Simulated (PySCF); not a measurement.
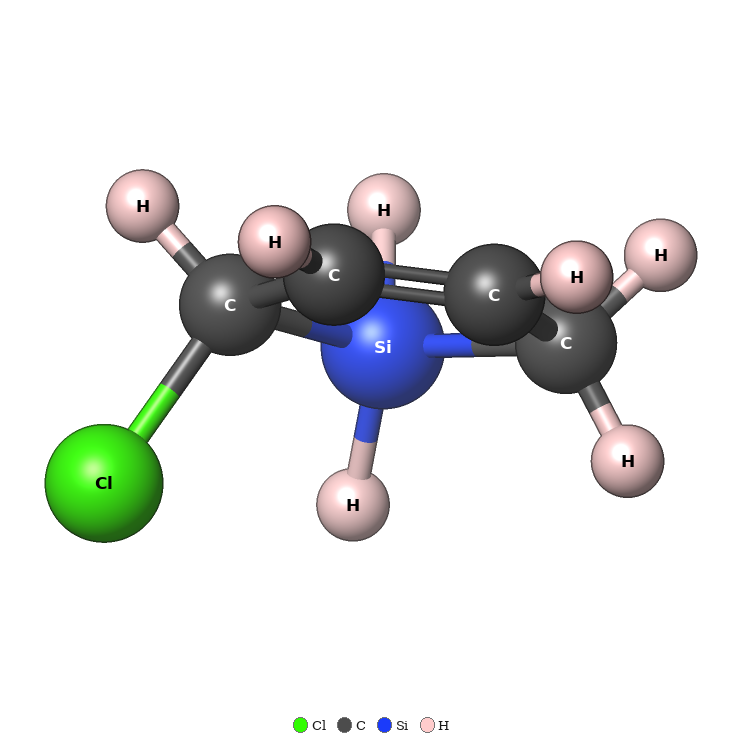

Computed geometry: GFN2-xTB optimisation. No frequency run is at hand to confirm it as a minimum. Level of theory: CAM-B3LYP/def2-SVPD, gas phase (PySCF 2.14.0). Excitations: vertical, linear response.

What does the calculation give?

The species is C₄H₇ClSi (`Cl[C@H]1C=CC[SiH2]1`).
- dipole moment: 2.42 D
- HOMO energy (Kohn–Sham orbital): −8.83 eV
- LUMO energy (Kohn–Sham orbital): 0.68 eV
- HOMO–LUMO gap: 9.51 eV
- mean static polarisability: 83.8 bohr³
- lowest vertical singlet excitation: 6.16 eV
- its oscillator strength: 0.010
- brightest of the 8 lowest singlets: 6.59 eV
- its oscillator strength: 0.13

The geometry is semi-empirical. Around Si such bond lengths and angles can be off by a tenth of an ångström or more and by several degrees, and values that hang on the shape move with them.

Cost: the TDDFT CAM-B3LYP/def2-SVPD run behind this (13 atoms in its input) took 82 s of wall time on one thread of Intel Xeon at 2.5 GHz, with a peak memory of 0.83 GiB. The host was shared with other jobs.
